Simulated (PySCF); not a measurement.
```xyz
17
charge 0, multiplicity 1
C     3.4553    0.0087   -0.0129
C     2.1427   -0.0646   -0.2122
C     1.2415    1.0406    0.0274
C    -0.0816    1.0066   -0.1319
C    -0.8824   -0.1781   -0.5903
O    -2.2616    0.1457   -0.6447
C    -3.0975   -0.6875    0.1129
H     3.9203    0.9126    0.3451
H     4.1094   -0.8258   -0.1978
H     1.7023   -0.9843   -0.5721
H     1.7068    1.9579    0.3640
H    -0.6787    1.8849    0.0661
H    -0.7145   -1.0309    0.0803
H    -0.5635   -0.4785   -1.6001
H    -3.0581   -1.7269   -0.2372
H    -2.8389   -0.6623    1.1789
H    -4.1086   -0.3060   -0.0189
```

Geometry: an image of a reaction path computed with GFN2-xTB, not a minimum.

What structure does this define?

It has 17 atoms: 6 carbon, 10 hydrogen and 1 oxygen (C6H10O). Its SMILES string is `C=C/C=C\COC`. It has no ring. Among its groups: ether, alkene. Coordination: 4 C trigonal planar; 2 C tetrahedral; 1 O bent.

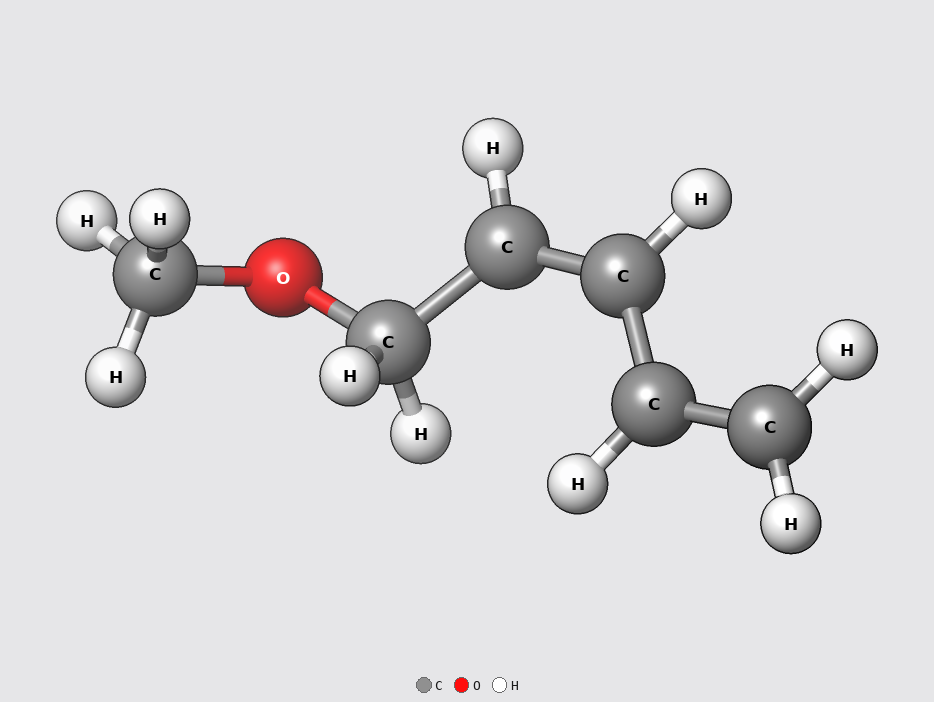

Time and hardware: the PBE0/pcSseg-1 NMR shielding run behind this (17 atoms in its input) took 48 s (wall time) on one thread (processor not recorded).
